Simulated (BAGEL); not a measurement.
# One shape, several levels: singlet C2H4NS−

Aim: a comparison of 5 runs (HF/def2-SVPD, B3LYP/6-31G*, B3LYP/def2-SVPD, PBE0/def2-SVPD, RI-MP2/def2-SVPD) of singlet C2H4NS−. 

The calculation is run with BAGEL 1.2.2.

3 further runs of the same task are left out: 3 set aside as unsound or not needed.

## (1) The molecule

C2H4NS−: 8 atoms, total charge -1, spin state singlet. As SMILES of the parent species, `CSC=[N]`. Geometry: relaxed at GFN2-xTB. This is one conformer, not always the lowest. That shape belongs to the parent species and isn't relaxed for this state.

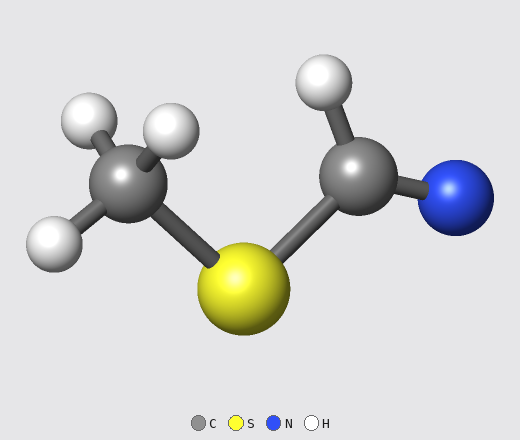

Viewed from a chosen angle; carbon grey, sulfur yellow, nitrogen blue, hydrogen white.

## (2) The energy at HF/def2-SVPD (density fitting with qzvpp-jkfit) (run 1)

Input file input.json:

```json
{ "bagel" : [

{
  "title" : "molecule",
  "basis" : "def2-svpd.json",
  "df_basis" : "qzvpp-jkfit",
  "angstrom" : true,
  "geometry" : [
    { "atom" : "C", "xyz" : [   -0.143670,    1.056210,   -0.573500 ] },
    { "atom" : "S", "xyz" : [    0.719830,    0.379980,    0.878060 ] },
    { "atom" : "C", "xyz" : [    0.221470,   -1.353620,    0.787440 ] },
    { "atom" : "N", "xyz" : [    0.529800,   -2.250650,    1.535730 ] },
    { "atom" : "H", "xyz" : [    0.100290,    2.113270,   -0.598540 ] },
    { "atom" : "H", "xyz" : [   -1.217120,    0.931800,   -0.463180 ] },
    { "atom" : "H", "xyz" : [    0.216280,    0.577450,   -1.479830 ] },
    { "atom" : "H", "xyz" : [   -0.426880,   -1.454430,   -0.086180 ] }
  ]
},
{
  "title" : "hf",
  "charge" : -1
},
{
  "title" : "print",
  "file" : "orbitals.molden",
  "orbitals" : true
}

]}
```

The basis set def2-SVPD is read from a file made from the Basis Set Exchange's data (not shown).

Run with:

```
BAGEL_NUM_THREADS=1 BAGEL input.json > input.out
```

The program printed:

```text
* using 1 threads per process

  ===============================================================
  ===============================================================

  *** Geometry ***

  { "atom" : "C", "xyz" : [     -0.271497,      1.995948,     -1.083758 ] },
  { "atom" : "S", "xyz" : [      1.360282,      0.718058,      1.659293 ] },
  { "atom" : "C", "xyz" : [      0.418518,     -2.557971,      1.488046 ] },
  { "atom" : "N", "xyz" : [      1.001177,     -4.253112,      2.902109 ] },
  { "atom" : "H", "xyz" : [      0.189521,      3.993502,     -1.131077 ] },
  { "atom" : "H", "xyz" : [     -2.300023,      1.760847,     -0.875283 ] },
  { "atom" : "H", "xyz" : [      0.408710,      1.091222,     -2.796473 ] },
  { "atom" : "H", "xyz" : [     -0.806686,     -2.748474,     -0.162857 ] },

  Number of auxiliary basis functions:      427

  Since a DF basis is specified, we compute 2- and 3-index integrals:
    o Being stored without compression. Storage requirement is 0.048 GB

  Number of basis functions:      119
  Number of electrons      :       39

    * METHOD: MOLECULE                             0.16

  *** RHF ***

  === Nuclear Repulsion ===
   144.5271307095

      * DIIS with orbital gradients will be used.

  === RHF iteration (def2-svpd.json) ===
      0       -529.49348325          0.01632088           0.06
      1       -529.63019558          0.01308380           0.06
      2       -529.75248693          0.00248068           0.06
      3       -529.75800099          0.00111456           0.06
      4       -529.75941528          0.00033192           0.06
      5       -529.75969875          0.00017704           0.06
      6       -529.75976786          0.00008375           0.07
      7       -529.75978609          0.00001948           0.07
      8       -529.75978648          0.00001054           0.07
      9       -529.75978661          0.00000371           0.07
     10       -529.75978663          0.00000167           0.06
     11       -529.75978663          0.00000056           0.06
     12       -529.75978663          0.00000026           0.06
     13       -529.75978663          0.00000011           0.06
     14       -529.75978663          0.00000005           0.06
     15       -529.75978663          0.00000003           0.06
     16       -529.75978663          0.00000001           0.06
     17       -529.75978663          0.00000001           0.06
    * SCF iteration converged.

    * Permanent dipole moment:
           (    0.666974,    -2.333077,     1.757339) a.u.

    * METHOD: HF                                   1.27

    * METHOD: PRINT                                0.01

  ===============================================================
```

Wall time 1.8 s (1 thread of Intel Xeon 6975P-C (Granite Rapids), shared host); peak memory 0.14 GiB.

## (3) The energy at B3LYP/6-31G(d) (density fitting with qzvpp-jkfit, spherical functions) (run 2)

Input file calc.json:

```json
{ "bagel": [

{
  "title": "molecule",
  "basis": "6-31gs.json",
  "df_basis": "qzvpp-jkfit",
  "angstrom": true,
  "geometry": [
    { "atom": "C", "xyz": [   -0.143670,    1.056210,   -0.573500 ] },
    { "atom": "S", "xyz": [    0.719830,    0.379980,    0.878060 ] },
    { "atom": "C", "xyz": [    0.221470,   -1.353620,    0.787440 ] },
    { "atom": "N", "xyz": [    0.529800,   -2.250650,    1.535730 ] },
    { "atom": "H", "xyz": [    0.100290,    2.113270,   -0.598540 ] },
    { "atom": "H", "xyz": [   -1.217120,    0.931800,   -0.463180 ] },
    { "atom": "H", "xyz": [    0.216280,    0.577450,   -1.479830 ] },
    { "atom": "H", "xyz": [   -0.426880,   -1.454430,   -0.086180 ] }
  ]
},
{
  "title": "ks",
  "xc_func": "b3lyp",
  "charge": -1
},
{
  "title": "print",
  "file": "orbitals.molden",
  "orbitals": true
}

]}
```

The basis set 6-31G* is read from a file made from the Basis Set Exchange's data (not shown).

Run with:

```
BAGEL_NUM_THREADS=1 BAGEL calc.json > calc.out
```

The program printed:

```text
* using 1 threads per process

  ===============================================================
  ===============================================================

  *** Geometry ***

  { "atom" : "C", "xyz" : [     -0.271497,      1.995948,     -1.083758 ] },
  { "atom" : "S", "xyz" : [      1.360282,      0.718058,      1.659293 ] },
  { "atom" : "C", "xyz" : [      0.418518,     -2.557971,      1.488046 ] },
  { "atom" : "N", "xyz" : [      1.001177,     -4.253112,      2.902109 ] },
  { "atom" : "H", "xyz" : [      0.189521,      3.993502,     -1.131077 ] },
  { "atom" : "H", "xyz" : [     -2.300023,      1.760847,     -0.875283 ] },
  { "atom" : "H", "xyz" : [      0.408710,      1.091222,     -2.796473 ] },
  { "atom" : "H", "xyz" : [     -0.806686,     -2.748474,     -0.162857 ] },

  Number of auxiliary basis functions:      427

  Since a DF basis is specified, we compute 2- and 3-index integrals:
    o Being stored without compression. Storage requirement is 0.016 GB

  Number of basis functions:       68
  Number of electrons      :       39

    * METHOD: MOLECULE                             0.18

  *** Kohn-Sham DFT ***

    * Removing 14372 points whose weight is below 1.00e-10
    * Grid points: 104876

  === Nuclear Repulsion ===
   144.5271307095

       - DIIS with orbital gradients will be used.

  === KS iteration (b3lyp / 6-31gs.json) ===
      0       -479.36845175          0.14041054           0.29
      1       -413.51495412          0.21298377           0.24
      2       -472.28935040          0.15936917           0.42
      3       -520.39483644          0.13552788           0.23
      4       -519.94745891          0.10803754           0.23
      5       -527.62846448          0.07691191           0.22
      6       -528.81399040          0.06389878           0.21
      7       -530.92780767          0.03336989           0.24
      8       -530.40708548          0.05533543           0.26
      9       -531.47199470          0.00865235           0.24
     10       -531.49803065          0.00247620           0.30
     11       -531.50099335          0.00045621           0.22
     12       -531.50107156          0.00017718           0.23
     13       -531.50107426          0.00013637           0.23
     14       -531.50108339          0.00001335           0.23
     15       -531.50108347          0.00000762           0.23
     16       -531.50108349          0.00000384           0.23
     17       -531.50108349          0.00000088           0.23
     18       -531.50108349          0.00000032           0.23
     19       -531.50108350          0.00000010           0.22
     20       -531.50108350          0.00000013           0.23
     21       -531.50108350          0.00000001           0.23
    * SCF iteration converged.

    * Permanent dipole moment:
           (    0.560039,    -2.050733,     1.508219) a.u.

    * METHOD: KS                                   5.91

    * METHOD: PRINT                                0.01

  ===============================================================
```

It took 6.6 s on 1 thread of Intel Xeon 6975P-C (Granite Rapids), shared host; peak memory 0.35 GiB.

## (4) A single-point energy at B3LYP/def2-SVPD (density fitting with qzvpp-jkfit) (run 3)

calc.json, as its differences from that of step 3:

```diff
@@ -4,5 +4,5 @@
   "title": "molecule",
-  "basis": "6-31gs.json",
+  "basis": "def2-svpd.json",
   "df_basis": "qzvpp-jkfit",
-  "angstrom": true,
+  "angstrom": "true",
   "geometry": [
@@ -18,12 +18,4 @@
 },
-{
-  "title": "ks",
-  "xc_func": "b3lyp",
-  "charge": -1
-},
-{
-  "title": "print",
-  "file": "orbitals.molden",
-  "orbitals": true
-}
+{ "title": "ks", "xc_func": "b3lyp", "charge": -1 },
+{ "title": "print", "file": "orbitals.molden", "orbitals": "true" }
```

The basis set def2-SVPD is read from a file made from the Basis Set Exchange's data (not shown).

Run with:

```
BAGEL_NUM_THREADS=1 BAGEL calc.json > calc.out
```

The program printed:

```text
* using 1 threads per process

  ===============================================================
  ===============================================================

  *** Geometry ***

  { "atom" : "C", "xyz" : [     -0.271497,      1.995948,     -1.083758 ] },
  { "atom" : "S", "xyz" : [      1.360282,      0.718058,      1.659293 ] },
  { "atom" : "C", "xyz" : [      0.418518,     -2.557971,      1.488046 ] },
  { "atom" : "N", "xyz" : [      1.001177,     -4.253112,      2.902109 ] },
  { "atom" : "H", "xyz" : [      0.189521,      3.993502,     -1.131077 ] },
  { "atom" : "H", "xyz" : [     -2.300023,      1.760847,     -0.875283 ] },
  { "atom" : "H", "xyz" : [      0.408710,      1.091222,     -2.796473 ] },
  { "atom" : "H", "xyz" : [     -0.806686,     -2.748474,     -0.162857 ] },

  Number of auxiliary basis functions:      427

  Since a DF basis is specified, we compute 2- and 3-index integrals:
    o Being stored without compression. Storage requirement is 0.048 GB

  Number of basis functions:      119
  Number of electrons      :       39

    * METHOD: MOLECULE                             0.21

  *** Kohn-Sham DFT ***

    * Removing 14372 points whose weight is below 1.00e-10
    * Grid points: 104876

  === Nuclear Repulsion ===
   144.5271307095

       - DIIS with orbital gradients will be used.

  === KS iteration (b3lyp / def2-svpd.json) ===
      0       -481.80841600          0.12690521           0.47
      1       -411.62449045          0.17063344           0.52
      2       -470.40911744          0.11188829           0.52
      3       -515.28749595          0.10344419           0.47
      4       -503.71245036          0.15421118           0.42
      5       -518.64539063          0.10588093           0.41
      6       -518.20612650          0.10639615           0.49
      7       -520.08817186          0.09976976           0.41
      8       -487.96622111          0.16666319           0.50
      9       -525.00071897          0.08786045           0.61
     10       -524.86553194          0.08584819           0.52
     11       -530.99808359          0.01984418           0.48
     12       -531.14460828          0.01681277           0.43
     13       -531.32386022          0.00473625           0.42
     14       -531.33607845          0.00151886           0.47
     15       -531.33734439          0.00073583           0.45
     16       -531.33772567          0.00008941           0.51
     17       -531.33772950          0.00004177           0.48
     18       -531.33773036          0.00000869           0.48
     19       -531.33773041          0.00000410           0.49
     20       -531.33773042          0.00000151           0.48
     21       -531.33773042          0.00000128           0.47
     22       -531.33773042          0.00000018           0.47
     23       -531.33773042          0.00000007           0.47
     24       -531.33773042          0.00000003           0.46
     25       -531.33773042          0.00000002           0.46
     26       -531.33773042          0.00000001           0.46
     27       -531.33773042          0.00000000           0.46
    * SCF iteration converged.

    * Permanent dipole moment:
           (    0.630478,    -2.091260,     1.621195) a.u.

    * METHOD: KS                                  13.91

    * METHOD: PRINT                                0.02

  ===============================================================
```

Wall time 15 s (1 thread of Intel Xeon 6975P-C (Granite Rapids), shared host); peak memory 0.56 GiB.

Run 4 isn't shown in full; the table further down has it.

## (5) The energy at RI-MP2/def2-SVPD (density fitting with qzvpp-jkfit) (run 5)

Input file mp2.json:

```json
{ "bagel" : [

{
  "title" : "molecule",
  "basis" : "def2-svpd.json",
  "df_basis" : "qzvpp-jkfit",
  "angstrom" : true,
  "geometry" : [
    { "atom" : "C", "xyz" : [      -0.143670,       1.056210,      -0.573500 ] },
    { "atom" : "S", "xyz" : [       0.719830,       0.379980,       0.878060 ] },
    { "atom" : "C", "xyz" : [       0.221470,      -1.353620,       0.787440 ] },
    { "atom" : "N", "xyz" : [       0.529800,      -2.250650,       1.535730 ] },
    { "atom" : "H", "xyz" : [       0.100290,       2.113270,      -0.598540 ] },
    { "atom" : "H", "xyz" : [      -1.217120,       0.931800,      -0.463180 ] },
    { "atom" : "H", "xyz" : [       0.216280,       0.577450,      -1.479830 ] },
    { "atom" : "H", "xyz" : [      -0.426880,      -1.454430,      -0.086180 ] }
  ]
},

{
  "title" : "hf",
  "charge" : -1
},

{
  "title" : "mp2",
  "charge" : -1,
  "ncore" : 8
}

]}
```

The basis set def2-SVPD is read from a file made from the Basis Set Exchange's data (not shown).

Run with:

```
BAGEL_NUM_THREADS=1 BAGEL mp2.json > mp2.out
```

The program printed:

```text
* using 1 threads per process

  ===============================================================
  ===============================================================

  *** Geometry ***

  { "atom" : "C", "xyz" : [     -0.271497,      1.995948,     -1.083758 ] },
  { "atom" : "S", "xyz" : [      1.360282,      0.718058,      1.659293 ] },
  { "atom" : "C", "xyz" : [      0.418518,     -2.557971,      1.488046 ] },
  { "atom" : "N", "xyz" : [      1.001177,     -4.253112,      2.902109 ] },
  { "atom" : "H", "xyz" : [      0.189521,      3.993502,     -1.131077 ] },
  { "atom" : "H", "xyz" : [     -2.300023,      1.760847,     -0.875283 ] },
  { "atom" : "H", "xyz" : [      0.408710,      1.091222,     -2.796473 ] },
  { "atom" : "H", "xyz" : [     -0.806686,     -2.748474,     -0.162857 ] },

  Number of auxiliary basis functions:      427

  Since a DF basis is specified, we compute 2- and 3-index integrals:
    o Being stored without compression. Storage requirement is 0.048 GB

  Number of basis functions:      119
  Number of electrons      :       39

    * METHOD: MOLECULE                             0.24

  *** RHF ***

  === Nuclear Repulsion ===
   144.5271307095

      * DIIS with orbital gradients will be used.

  === RHF iteration (def2-svpd.json) ===
      0       -529.49348325          0.01632088           0.07
      1       -529.63019558          0.01308380           0.07
      2       -529.75248693          0.00248068           0.07
      3       -529.75800099          0.00111456           0.07
      4       -529.75941528          0.00033192           0.07
      5       -529.75969875          0.00017704           0.07
      6       -529.75976786          0.00008375           0.07
      7       -529.75978609          0.00001948           0.06
      8       -529.75978648          0.00001054           0.09
      9       -529.75978661          0.00000371           0.07
     10       -529.75978663          0.00000167           0.06
     11       -529.75978663          0.00000056           0.07
     12       -529.75978663          0.00000026           0.07
     13       -529.75978663          0.00000011           0.06
     14       -529.75978663          0.00000005           0.06
     15       -529.75978663          0.00000003           0.06
     16       -529.75978663          0.00000001           0.06
     17       -529.75978663          0.00000001           0.06
    * SCF iteration converged.

    * Permanent dipole moment:
           (    0.666974,    -2.333077,     1.757339) a.u.

    * METHOD: HF                                   1.38

  *** RHF ***

  === Nuclear Repulsion ===
   144.5271307095

      * DIIS with orbital gradients will be used.

  === RHF iteration (def2-svpd.json) ===
      0       -529.75978663          0.00000000           0.06
    * SCF iteration converged.

    * Permanent dipole moment:
           (    0.666975,    -2.333077,     1.757340) a.u.

  === DF-MP2 calculation ===

    * freezing 8 orbitals
    * 3-index integral transformation done
    * assembly done

      MP2 correlation energy:   -0.6143882858      0.05

      MP2 total energy:       -530.3741749205

    * METHOD: MP2                                  0.20

  ===============================================================
```

Run time: 2.2 s. Hardware: 1 thread of Intel Xeon 6975P-C (Granite Rapids), shared host; peak memory 0.14 GiB.

## (6) The series

| run | level | frozen core orbitals | energy (Eh) | HOMO energy (eV) | LUMO energy (eV) | HOMO–LUMO gap (eV) | wall time |
| --- | --- | --- | --- | --- | --- | --- | --- |
| 1 | HF/def2-SVPD (density fitting with qzvpp-jkfit) | – | -529.759787 | -2.16 | 5.92 | 8.08 | 1.8 s |
| 2 | B3LYP/6-31G* (density fitting with qzvpp-jkfit, spherical functions) | – | -531.501084 | 1.88 | 6.21 | 4.34 | 6.6 s |
| 3 | B3LYP/def2-SVPD (density fitting with qzvpp-jkfit) | – | -531.337730 | 0.83 | 3.87 | 3.04 | 15 s |
| 4 | PBE0/def2-SVPD (density fitting with qzvpp-jkfit) | – | -531.016828 | 0.67 | 4.14 | 3.47 | 12 s |
| 5 | RI-MP2/def2-SVPD (density fitting with qzvpp-jkfit) | 8 | -530.374175 | – | – | – | 2.2 s |

## (7) Summary of results

| quantity | value |
| --- | --- |
| run 5: total energy | -530.37417 Eh |
| run 5: correlation energy (8 core orbitals frozen) | -614.4 mEh |

In words: Over runs 1, 2, 3, 4 the HOMO–LUMO gap runs from 3.04 eV (B3LYP/def2-SVPD) to 8.08 eV (HF/def2-SVPD). Exact exchange widens orbital gaps. The empty levels of an anion lie above zero and hang on the basis. Totals of different functionals can't be ranked against each other. In runs 2, 3, 4 the HOMO lies above zero, so the outermost electron may be held by the basis alone. All runs together took 38 s, the longest 15 s.
